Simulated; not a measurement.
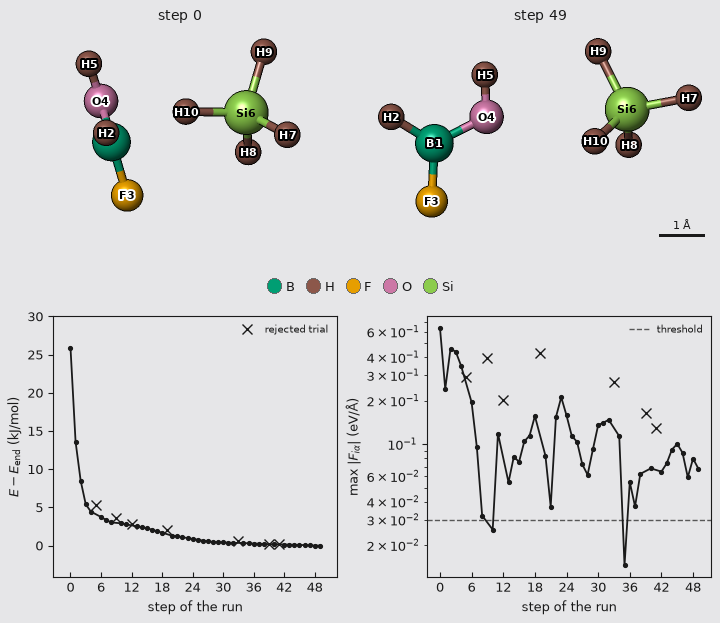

First and last geometry of a relaxation of BSiH₆OF, with the history of the run. The picture is a ball-and-stick view, seen at a tilt.

The run was meant to prepare an end point of a later path (reaction) calculation, from a guessed geometry; whether the relaxed structure still is that end point isn't judged here.

These are results of an electronic-structure code, RKS PBE0/6-31G*, not measurements.

Input
```yaml
crystal:
  periodic: [false, false, false]
  atoms:
    - { symbol: B, position_ang: [0.064349, -0.466006, -0.067775] }
    - { symbol: H, position_ang: [-0.000923, -0.817445, 1.067345] }
    - { symbol: F, position_ang: [1.252848, -0.215398, -0.600236] }
    - { symbol: O, position_ang: [-1.014078, -0.334727, -0.875305] }
    - { symbol: H, position_ang: [-1.833865, -0.557888, -0.417671] }
    - { symbol: Si, position_ang: [0.04666, 2.465289, 1.106741] }
    - { symbol: H, position_ang: [0.853179, 3.044257, 2.217381] }
    - { symbol: H, position_ang: [0.762264, 2.644232, -0.182022] }
    - { symbol: H, position_ang: [-1.273756, 3.149857, 1.048397] }
    - { symbol: H, position_ang: [-0.155377, 1.029429, 1.361444] }
basis:
  gaussian: { orbitals: "6-31G*" }
hamiltonian:
  xc: pbe0
relax:
  f_tol: 0.03
  max_steps: 50
output:
  orbitals: {}
```

Launched with:
```bash
dft run input.yaml --threads 1 --pin off --max-ram 2048MiB --backend cpu --events-out ev --progress --plain --runs-dir out
```

Read the history and describe the run.

The relaxation stopped without meeting its thresholds, so the last structure isn't shown to be converged. It used up its limit of 50 steps. After 42 accepted moves (49 points after the start) the energy has fallen by 25.9 kJ/mol. Largest force component: 0.64 eV/Å at the start, 0.068 eV/Å at the end. The line search rejected the trial steps at points 5, 9, 12, 19, 33, 39, 41 of the run, counted from 0. The forces were under the threshold at step 10 (counted from 0), but the run went on from there. The largest move after the best rigid fit is that of H2, 2.01 Å. Largest moves by element: H 2.01 Å, F 1.27 Å, B 0.86 Å, O 0.84 Å, Si 0.49 Å. Near-neighbour distances that change, for instance: Si6–H10 1.472 → 1.487 Å, B1–H2 1.190 → 1.200 Å.

The PBE0/6-31G* relaxation behind this (10 atoms in its input) lasted 2 min of wall time on one thread of Intel Xeon Platinum 8488C (Sapphire Rapids), with a peak memory of 0.19 GiB. The host was shared, so the time is rough. The program was a development build.
